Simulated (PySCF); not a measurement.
# RPA/STO-3G run of Cl2Sn (SMILES [Cl][Sn][Cl])

Aim: the energy change on altering one bond length of Cl2Sn at RPA/STO-3G, from 2 runs. Input form: a Python script.

Program for the calculation: PySCF 2.14.0.

## 1. The molecule

Cl2Sn has 3 atoms, charge 0, and is taken as a singlet. As SMILES, `[Cl][Sn][Cl]`. The shape is that of a PBE0-D4/def2-TZVP optimisation.

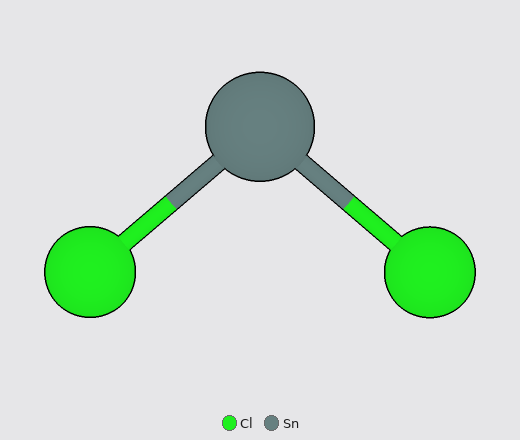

Viewed from a chosen angle; chlorine green, tin teal.

## 2. A single-point energy at RPA/STO-3G

run.py

```python
from pyscf import gto
from pyscf.gw.rpa import RPA

system = gto.Mole()
system.atom = '''
Cl   1.154200   1.220700   0.756000
Sn  -0.796900   0.518900  -0.376600
Cl  -0.368200  -1.804500  -0.392600
'''
system.verbose = 4
system.max_memory = 1860
system.spin = 0
system.basis = 'sto-3g'
system.build()

mf = system.RHF()
mf.conv_tol = 1e-10
mf.kernel()
if not mf.converged:
    mf = mf.newton().run(mf.mo_coeff, mf.mo_occ)

rpa = RPA(mf, frozen=28)
rpa.kernel()
e_exx = mf.e_tot
e_tot = e_exx + rpa.e_corr
print(f'total energy: {e_tot:.8f} hartree')
```

The run is started by

```bash
$ OMP_NUM_THREADS=1 python run.py
```

Output:

```text
PySCF version 2.14.0

[INPUT] num. atoms = 3
[INPUT] num. electrons = 84
[INPUT] charge = 0
[INPUT] spin (= nelec alpha-beta = 2S) = 0
[INPUT] symmetry False subgroup None
[INPUT] Mole.unit = angstrom
[INPUT] Symbol           X                Y                Z      unit          X                Y                Z       unit  Magmom
[INPUT]  1 Cl     1.154200000000   1.220700000000   0.756000000000 AA    2.181121892973   2.306788680257   1.428632950171 Bohr   0.0
[INPUT]  2 Sn    -0.796900000000   0.518900000000  -0.376600000000 AA   -1.505922748666   0.980578886037  -0.711670858511 Bohr   0.0
[INPUT]  3 Cl    -0.368200000000  -1.804500000000  -0.392600000000 AA   -0.695797159065  -3.410010791778  -0.741906476504 Bohr   0.0

nuclear repulsion = 423.522351831536
number of shells = 21
number of NR pGTOs = 135
number of NR cGTOs = 45
basis = sto-3g
ecp = {}

[... 35 lines left out ...]
converged SCF energy = -6872.58802421055
[... 9 lines left out ...]
WARN: Even tempered Gaussians are generated as DF auxbasis for  Sn
[... 11 lines left out ...]
total energy: -6872.63148686 hartree
```

Run time: 0.62 s. Hardware: 1 thread of AMD EPYC 9R45 (Zen 5), shared host; peak memory 0.14 GiB.

## 3. The distorted shape, same level

geometry.xyz

```xyz
3
Cl2Sn
Cl     0.811242     3.079407     0.768800
Sn    -1.139858     2.377607    -0.363800
Cl    -0.368200    -1.804500    -0.392600
```

calc.py

```python
from pyscf import gto, scf
from pyscf.gw.rpa import RPA

system = gto.M(
    atom='geometry.xyz',
    verbose=3,
    max_memory=1860,
    basis='sto-3g',
    spin=0,
)

hf = scf.RHF(system)
hf.conv_tol = 1e-10
hf.kernel()
if not hf.converged:
    hf = hf.newton().run(hf.mo_coeff, hf.mo_occ)

rpa = RPA(hf, frozen=28)
rpa.kernel()
e_exx = hf.e_tot
e_final = e_exx + rpa.e_corr
print('E(%s) = %.9f' % ('RPA', e_final))
```

The run is started by

```bash
$ OMP_NUM_THREADS=1 python calc.py
```

Output:

```text
converged SCF energy = -6872.37989441704

WARN: Even tempered Gaussians are generated as DF auxbasis for  Sn

E(RPA) = -6872.06102855984  E_corr = -0.0636538879269376  E_hf = -6871.99737467191
E(RPA) = -6872.443548305
```

It took 0.62 s on 1 thread of AMD EPYC 9R45 (Zen 5), shared host; peak memory 0.14 GiB.

## 4. What came out

Level: RPA/STO-3G, 28 core orbitals frozen.

| quantity | value |
| --- | --- |
| first shape: total energy | -6872.63149 Eh |
| first shape: dipole moment (Hartree–Fock density) | 3.75 D |
| first shape: HOMO energy (Hartree–Fock orbitals) | -7.10 eV |
| first shape: LUMO energy (Hartree–Fock orbitals) | 2.76 eV |
| first shape: HOMO–LUMO gap (Hartree–Fock orbitals) | 9.86 eV |
| first shape: RPA correlation energy (valence) | -43.5 mEh |
| distorted shape: total energy | -6872.44355 Eh |
| distorted shape: dipole moment (Hartree–Fock density) | 13.56 D |
| distorted shape: HOMO energy (Hartree–Fock orbitals) | -4.02 eV |
| distorted shape: LUMO energy (Hartree–Fock orbitals) | 0.41 eV |
| distorted shape: HOMO–LUMO gap (Hartree–Fock orbitals) | 4.43 eV |
| distorted shape: RPA correlation energy (valence) | -63.7 mEh |
| energy change with the Sn2–Cl3 bond stretched from 2.363 to 4.253 Å | 5.114 eV |

One bond (distorted shape) is far stretched, which a spin-restricted single reference describes badly; a broken-symmetry solution may lie lower. With the Sn2–Cl3 bond stretched from 2.363 to 4.253 Å the energy rises by 5.11 eV (118 kcal/mol). The first shape isn't relaxed at this level, so the change isn't measured from a minimum. A restricted reference can't describe the breaking bond well at this length. Mulliken charges (first shape) of the mean-field density run from -0.46 on Cl1 to +0.92 on Sn2. Relativity is left out although the molecule holds a heavy atom.
